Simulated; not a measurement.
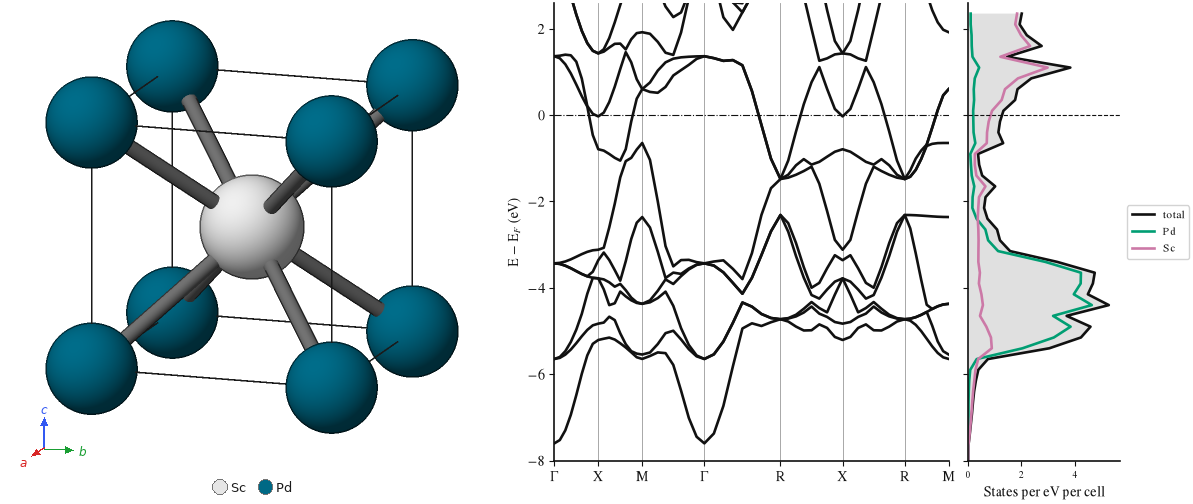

Band structure and density of states, beside the structure. Energies are counted from the Fermi level. The path runs straight from each named point to the next. The partial curves are projected on Löwdin-orthogonalised atomic shells.

System: ScPd, space group Pm-3m (No. 221), 2 atoms in the cell.

```cif
data_structure
_symmetry_space_group_name_H-M 'P 1'
_symmetry_Int_Tables_number 1
_cell_length_a 3.1861
_cell_length_b 3.1861
_cell_length_c 3.1861
_cell_angle_alpha 90.000
_cell_angle_beta 90.000
_cell_angle_gamma 90.000
_cell_volume 32.34
loop_
_atom_site_label
_atom_site_type_symbol
_atom_site_fract_x
_atom_site_fract_y
_atom_site_fract_z
_atom_site_occupancy
Sc1 Sc 0.50000 0.50000 0.50000 1
Pd1 Pd 0.00000 0.00000 0.00000 1
```

Level of theory: DFT with r2SCAN, PAW plane waves, no spin polarisation, 11×11×11 k mesh, 500 eV cutoff.

Q: Metal, semiconductor or insulator?

A: A metal: 2 bands cross the Fermi level along this path.

Q: On which lines of the path do bands cross the Fermi level?

A: Bands cross the Fermi level on Γ–X, X–M, Γ–R, R–X, X–R and R–M, and not on M–Γ.

Q: What is the density of states at the Fermi level?

A: The density of states at the Fermi level is about 1.3 per eV and cell (mean within 0.25 eV), or 0.63 per atom.

Q: Which states dominate at the Fermi level?

A: By projected weight, the states within 0.3 eV of the Fermi level are Sc (80 %) and Pd (20 %); the projections cover about 80 % of the total there.

The structure was built from a prototype or by substitution, so it need not be a known phase. The cell is at 15 GPa in this functional.

The run behind this (2 atoms in its input) needed 14 s on one thread (processor not recorded). Command: `dft run input.yaml --threads 1 --pin off --max-ram 2560MiB --backend cpu --events-out ev --progress --plain --runs-dir out`. The program was a development build.
